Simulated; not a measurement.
# Density-of-states calculation, with input and output: ThAs

ThAs (Fm-3m, 2 atoms in the cell), computed with DFT r2SCAN, scalar-relativistic, plane waves, PAW, no spin polarisation.

It belongs to a series of runs on one base structure; here: no spin, no U: the state that is screened.

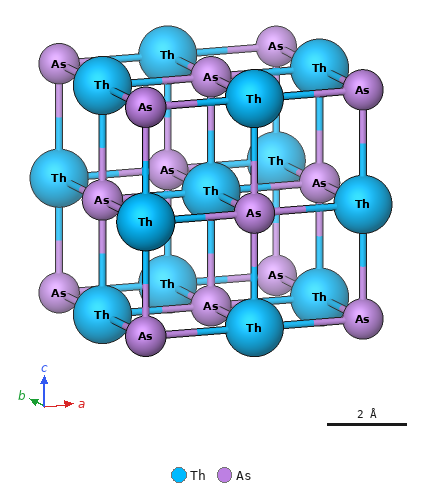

**Figure 1.** The structure (ball-and-stick view of the cell 4 times as large as that of the calculation, set on its symmetry axes, seen slightly off an axis).

## Input
```yaml
crystal:
  lattice:
    - [0.0, 2.9860014484, 2.9860014484]
    - [2.9860014484, 0.0, 2.9860014484]
    - [2.9860014484, 2.9860014484, 0.0]
  atoms:
    - { symbol: Th, position: [0.5, 0.5, 0.5] }
    - { symbol: As, position: [0.0, 0.0, 0.0] }
basis:
  ecutwfc: 500
  ecutrho_ratio: 4
kpoints:
  mp_grid: { grid: [6, 6, 6] }
hamiltonian:
  xc: r2scan
scf:
  occupations: { method: gaussian, width: 0.05 }
  n_extra_bands: 19
output:
  forces: true
  stress: true
  eigenvalues: true
  populations: true
  hubbard: { sites: [{ species: Th, l: f }] }
  dos: { projected: true, de: 0.02 }
  write_density: true
  write_potential: true
  elf: true
  volumetric_format: npy
```

Machine: 4 threads of Intel Xeon (Granite Rapids), 192 GiB of memory available, shared host.

Launched with:
```bash
dft run input.yaml --threads 4 --pin off --max-ram 8192MiB --backend cpu --events-out ev --progress --plain --runs-dir out
```

## The program's output
```
Th: projections on atomic orbitals take those of the free atom [Xe 4f14 5d10] 5f0 6s2 6p6 6d2 7s2, of charge +0.00 (hamiltonian.pseudopotentials.projection_atoms); the dataset's partial waves leave at most 9.8e-5 of an orbital's norm unspanned inside its sphere
scf.n_extra_bands = 19 over 14 filled bands (N_el = 27.0): the run solves 33 bands
Engine: dft, x86_64-unknown-linux-gnu
Pseudopotentials: kind: paw
Pseudopotential: Th, paw, valence charge 12, recommended cutoff 500 eV (meta_gga), Th.paw
Pseudopotential: As, paw, valence charge 15, recommended cutoff 500 eV (meta_gga), As.paw
Functional definition: r2SCAN
  parameter k0 = 0.174
  parameter k1 = 0.065
  parameter a1 = 4.9479
  exchange = r2scan_x(k0 = k0, k1 = k1, a1 = a1)
  correlation = r2scan_c
Crystal: 2 atoms, lattice volume = 53.248 Å³
Basis set: ecut = 500 eV, 1363 PW (Γ), exchange–correlation on 128×128×128 points (64 copies of the dense FFT grid, shifted against one another)
Bands: 33, of which v1, the nominal top of the filled ones, is band 14 counted from 1 (13 counted from 0)
Symmetry: 48 space group operations
Space group: Fm-3m (ITA 225), of the structure as read, at distance tolerance 3.8e-5 Å
k-points: 16 of 216
Non-local potential: Th, projectors of the file, l = 0: 3, l = 1: 2, l = 2: 2, l = 3: 3
Non-local potential: As, projectors of the file, l = 0: 2, l = 1: 2, l = 2: 3, l = 3: 1
PAW form: soft (Blöchl's): semilocal exchange-correlation on the pseudo side does not see the compensation charge
PAW frozen core: Th, regenerated for the run's functional (the file was generated under x = pbe(κ = 0.804, μ = 0.2195149727645171), c = pbe(β = 0.06672455060314922))
PAW frozen core: As, regenerated for the run's functional (the file was generated under x = pbe(κ = 0.804, μ = 0.2195149727645171), c = pbe(β = 0.06672455060314922))
PAW one-centre angular grid: Th, 974 points (default); XC on 160 Gauss nodes
PAW one-centre angular grid: As, 590 points (default); XC on 160 Gauss nodes
Initial density: superposition of atomic densities (neutral atoms: chi_scale 0, normalization atom), corrected by the library's trained network
Initial wavefunctions: pseudopotential atomic-orbital guess
Functional: x = r2scan, c = r2scan; τ floored in thin density (d = 2e-4 eV/Å³)
SCF iter   1: F=—  HF=-18112.316939 eV  |F-HF|=—  |Δ(HF+E_count)|=         —  Δρ=8.40e-3  dr2=8.39e-2  dr2_τ=1.08e-2  ethr=1.77e-3  ⟨swp⟩=5.9  Hψ=2404  notcnv=0  defer=55
preconditioner: auto → none  [insulator: Δε(μ)=0.084 eV  Ē_g=17.513 eV  σ=0.050 eV  W_gap=0.60  n_scr=14 (ndim 8)  ℏωp=19.7 eV  f_vac=0.000  D(μ)=0.40/eV (n_scr^D=0)  ε∞_Penn≈2.3]
SCF iter   2: F=—  HF=-18112.349859 eV  |F-HF|=—  |Δ(HF+E_count)|=   3.29e-2  Δρ=3.32e-3  dr2=8.60e-3  dr2_τ=1.65e-3  ethr=3.11e-4  ⟨swp⟩=2.8  Hψ=951  notcnv=0  defer=187
SCF iter   3: F=—  HF=-18112.347865 eV  |F-HF|=—  |Δ(HF+E_count)|=   1.99e-3  Δρ=1.41e-3  dr2=7.16e-4  dr2_τ=1.96e-5  ethr=3.19e-5  ⟨swp⟩=2.8  Hψ=676  notcnv=0  defer=187
SCF iter   4: F=—  HF=-18112.348643 eV  |F-HF|=—  |Δ(HF+E_count)|=   7.78e-4  Δρ=3.34e-4  dr2=1.23e-4  dr2_τ=2.26e-6  ethr=2.65e-6  ⟨swp⟩=2.0  Hψ=461  notcnv=0  defer=187
SCF iter   5: F=—  HF=-18112.348617 eV  |F-HF|=—  |Δ(HF+E_count)|=   2.61e-5  Δρ=1.33e-4  dr2=1.85e-5  dr2_τ=1.26e-7  ethr=4.56e-7  ⟨swp⟩=2.1  Hψ=426  notcnv=0  defer=187
SCF iter   6: F=—  HF=-18112.348617 eV  |F-HF|=—  |Δ(HF+E_count)|=   1.53e-7  Δρ=2.47e-5  dr2=4.54e-7  dr2_τ=1.73e-8  ethr=6.84e-8  ⟨swp⟩=2.1  Hψ=436  notcnv=0  defer=187
SCF iter   7: F=-18112.348617 eV  HF=-18112.348617 eV  |F-HF|=1.06e-8  |Δ(HF+E_count)|=   2.91e-8  Δρ=4.39e-6  dr2=5.27e-9  dr2_τ=2.34e-10  ethr=3.70e-10  ⟨swp⟩=14.8  Hψ=3988  notcnv=0
SCF 1 converged in 7 iterations: F = -18112.348617 eV  dr2 = 5.27e-9
  greatest PAW one-centre occupation: 0.999 electrons in one spin orbital (limit 2), on the As atom at site 1 (counted from 0), in its partial waves of l = 2
SCF converged after 7 iterations
Free energy (F): -18112.348617 eV
Harris-Foulkes:  -18112.348617 eV  (|F-HF|=1.06e-8)
Internal energy: -18112.348037 eV  (E = F + TS)
E sigma→0 (E₀):  -18112.348327 eV
Entropy (-TS):   -0.000580 eV (-0.290 meV/atom)
Fermi energy:    14.254257 eV
--- Per-component energies (eV) ---
  E_band       = -216.528293
  E_kinetic    = 330.026205
  E_local      = -2143.826387  (includes V_loc(G=0)·N_el)
  E_nonlocal   = -513.648070
  E_hartree    = 1100.366211
  E_xc         = -448.429944
  E_vxc        = -281.178346  (∫ρ·V_xc dr)
  E_paw        = -13922.922203  (= ΣΔE_a)
  E_vpaw       = 177.357712  (= ΣTr[D̂ρ^β])
  E_aug_tail   = -0.000006  (compensation charges beyond the density's cutoff)
  E_vtau       = 14.007727  (kinetic-family band-sum trace: ∫τ·v_τ [+ j·A + Jᵃ·Aᵃ] dr)
  E_ewald      = -2512.604234
  E_core_change = -1.309609  (= ΣΔE_core)
  E_smearing   = -0.000580  (= −TS)
  E_closure    = 0.000000  (closes the sum)
  Σ components = -18112.348617   (vs F -18112.348617, Δ=0.00e0)
--- Forces (eV/Å), atoms counted from 1 ---
  atom   1  Th     0.00000000    -0.00000000     0.00000000
  atom   2  As    -0.00000000     0.00000000    -0.00000000
  max |Σ_I F_I| component: 2.10e-29 eV/Å
--- Stress (GPa, compression-positive) ---
        2.187478       0.000000       0.000000
       -0.000000       2.187478       0.000000
        0.000000      -0.000000       2.187478
  P = ⅓ Tr σ = 2.1875 GPa (21.875 kbar)
--- Band table (eV; the first three rows and the last of 16) ---
  k-point 0: bands = ["-26.9966", "-21.8819", "-21.8819", "-21.8623", "-21.8623", "-21.8623", "-4.3470", "-4.3470", "-4.3470", "1.7967", "12.2338", "12.2338", "12.2338", "14.2830", "14.2830", "14.2830", "15.3066", "15.3999", "15.3999", "16.7402", "16.7402", "16.7402", "16.8020", "18.3087", "18.3087", "18.3087", "22.8768", "29.8350", "29.8350", "29.8350", "31.7843", "31.7843", "31.7843"]
  k-point 1: bands = ["-26.9879", "-21.8821", "-21.8821", "-21.8623", "-21.8622", "-21.8622", "-4.6129", "-4.3582", "-4.3582", "2.2969", "11.0281", "11.5518", "11.5518", "14.1490", "14.6433", "14.6433", "15.9066", "15.9066", "15.9408", "16.7500", "16.8553", "16.8553", "17.5453", "19.0066", "19.0354", "19.0354", "23.6668", "26.7970", "27.9033", "27.9033", "31.6416", "31.6416", "32.7969"]
  k-point 2: bands = ["-26.9705", "-21.8826", "-21.8826", "-21.8622", "-21.8618", "-21.8618", "-5.0691", "-4.3802", "-4.3802", "3.3168", "9.3376", "10.6735", "10.6735", "14.5338", "15.3572", "15.3572", "16.2829", "16.2829", "16.4724", "16.7697", "17.2249", "17.2249", "17.9781", "20.2355", "21.1681", "21.1681", "24.1441", "24.9592", "24.9592", "26.7797", "29.9491", "29.9491", "32.6339"]
  k-point 15: bands = ["-26.9533", "-21.8820", "-21.8773", "-21.8623", "-21.8615", "-21.8611", "-4.8974", "-4.7045", "-4.6640", "2.7337", "10.6407", "11.4730", "11.5361", "13.7696", "15.4665", "16.0807", "16.1994", "16.2581", "16.5425", "16.5944", "17.7614", "18.1337", "18.3578", "18.9522", "19.4190", "21.8618", "24.2492", "25.9605", "26.4036", "26.8855", "27.8409", "29.3840", "31.8246"]
--- Löwdin populations: 2 sites ---
  site symbol       q [e]
     0     Th     11.6648
     1     As     15.2887
  spilling = 0.001723 (of n_electrons = 27.000000)
--- Occupation matrices: 1 shell (Löwdin-built; ε = 2.00e-2, provisional) ---
  Th0 f_5F: site group Oh (m-3m)
  Th0 f_5F -      Tr n = 0.2731  λ = 0.024 0.028 0.028 0.028 0.055 0.055 0.055  [4× z(x2-y2) 0.25 (T2u 0.75) T2u(0.75) | 3× z3 0.33 (T1u 1.00) T1u(1.00)]
  Tr n, λ and their labels are of the run-group-symmetrised matrices; stabiliser: 96 of 96 elements of G0×{1,Θ} (closed), max defect 2.5e-16 at τ = 4.2e-3
```

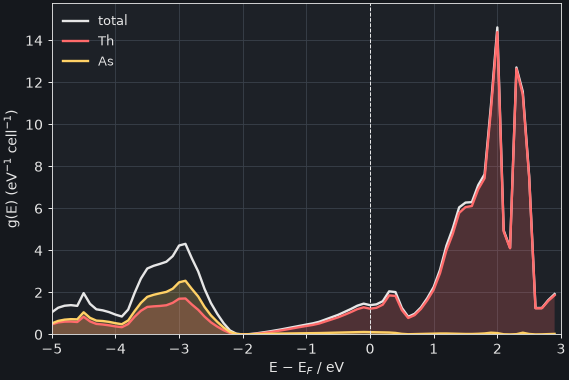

**Figure 2.** Density of states (projected on Löwdin-orthogonalised atomic shells), with energies from the Fermi level. There are states at the Fermi level: a metal at this level of theory.

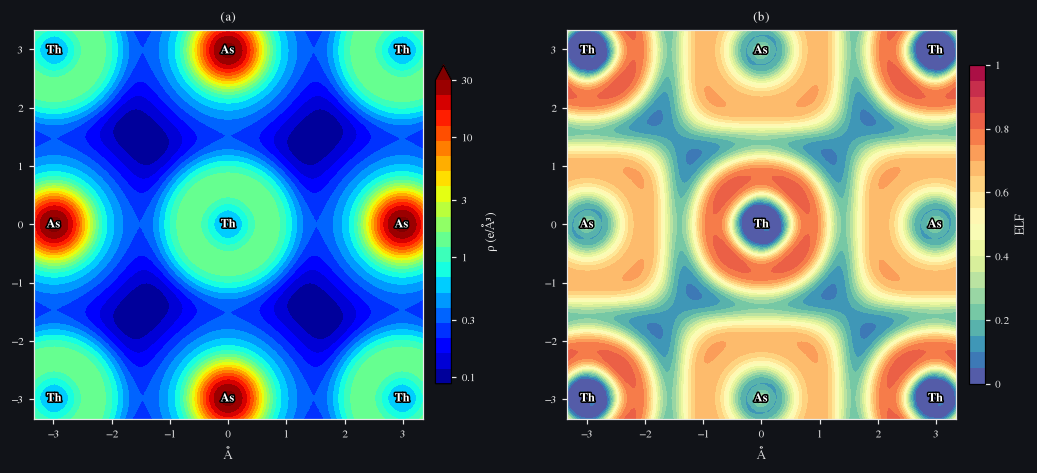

**Figure 3.** (a) valence electron density; (b) electron localisation function on the (001) plane of the conventional cell. The plane passes through Th and As nuclei. Th–As (2.99 Å): ρ at the midpoint is about 0.28 e/Å³; the ELF peaks at about 0.70 in the valence shell of As, 1.0 Å from its nucleus, and drops to about 0.25 between the two atoms; a polar contact without a shared pair, in a metal. Away from the nuclei the density in this plane falls to 0.09 e/Å³ at its lowest. The strong features right at Th lie inside the PAW spheres (semicore, d or f shells) and say nothing about bonding. Core electrons are frozen (PAW), so the fields are smoothed inside the atomic spheres.

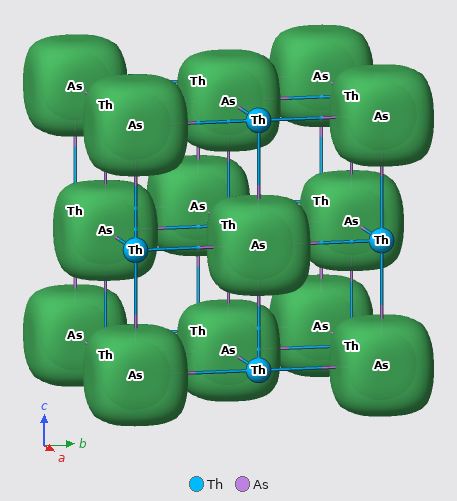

**Figure 4.** Isosurface of the electron localisation function at 0.65 (green), seen slightly off an axis. Only the valence region is drawn (cores and ρ < 0.01 e/Å³ removed). Sticks mark near contacts. The outline is the cell set on symmetry axes. Values along the shortest contacts: Th–As (2.99 Å): the ELF peaks at about 0.70 in the valence shell of As, 1.0 Å from its nucleus, and drops to about 0.25 between the two atoms (no shared pair; the contact is polar).

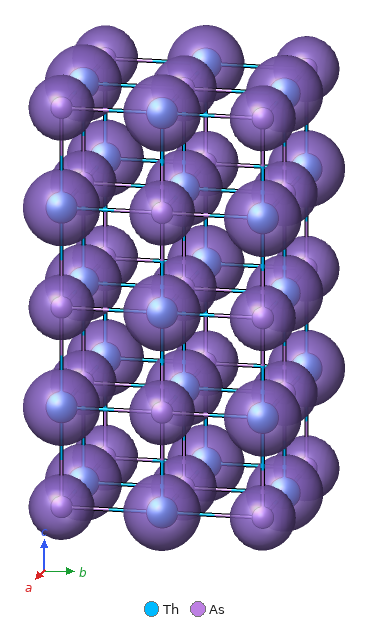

**Figure 5.** Isosurface of the valence electron density at 0.6 e/Å³ (purple), seen slightly off an axis. Sticks mark near contacts. The outline is the cell set on symmetry axes. At this value the density breaks into separate islands; it holds about 65 % of the electrons treated as valence (semicore included). It is pinched off along the Th–As (2.99 Å) contacts. On the grid the lowest density along these lines, outside the cores, is 0.28 e/Å³ (Th–As, 2.99 Å).

## Summary

| quantity | value |
| --- | --- |
| outcome | converged |
| space group (tolerance 0.01 Å) | Fm-3m (225) |
| electrons treated | 27 |
| free energy | −18112.3486 eV |
| Fermi energy | 14.254 eV |
| gap on the k-point mesh | none (metallic) |
| pressure | 2.19 GPa |
| largest force (length of the vector) | under 0.001 eV/Å |
| wall time | 1.5 s (CPU time 4 s) |
| peak memory | 0.54 GiB |

## Notes

Spin–orbit coupling is left out, which matters for Th.
